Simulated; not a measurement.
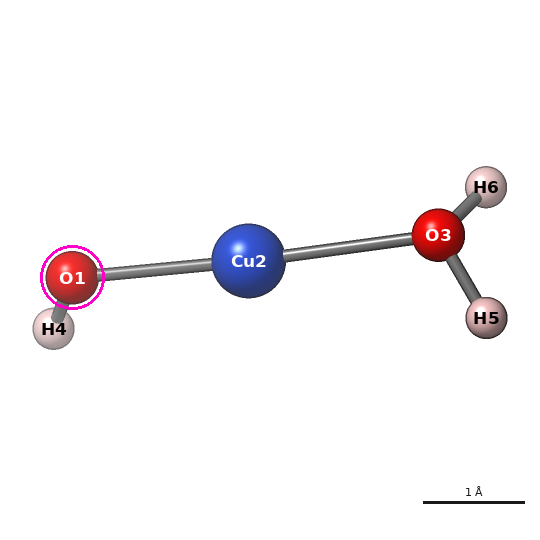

The picture comes from a calculation with the program.

Orthographic view. Distant atoms are faded towards the background colour. Charge +1, doublet. Geometry: the geometry of the neutral molecule. Other spin states may lie lower.

Q: Name the neighbours of the circled atom.

A: The circled atom is O1; it is bonded to Cu2, H4.

Q: Of O3 and H6, which is nearer the viewer?

A: O3; the bond to H6 points away from the viewer, so it looks shorter than its 0.96 Å.

Q: Which atom is farthest from the viewer?

A: H4, 0.9 Å behind the mean position.

Q: What is the shortest path along bonds from the circled atom to H6?

A: O1–Cu2–O3–H6, 3 bonds; through space the two are 4.20 Å apart.

The PBE-D4/def2-TZVPP run behind this (6 atoms in its input) needed 9 s (wall time) on 2 threads of AMD EPYC 7R13. The host was shared, so the time is rough. The program was a development build.
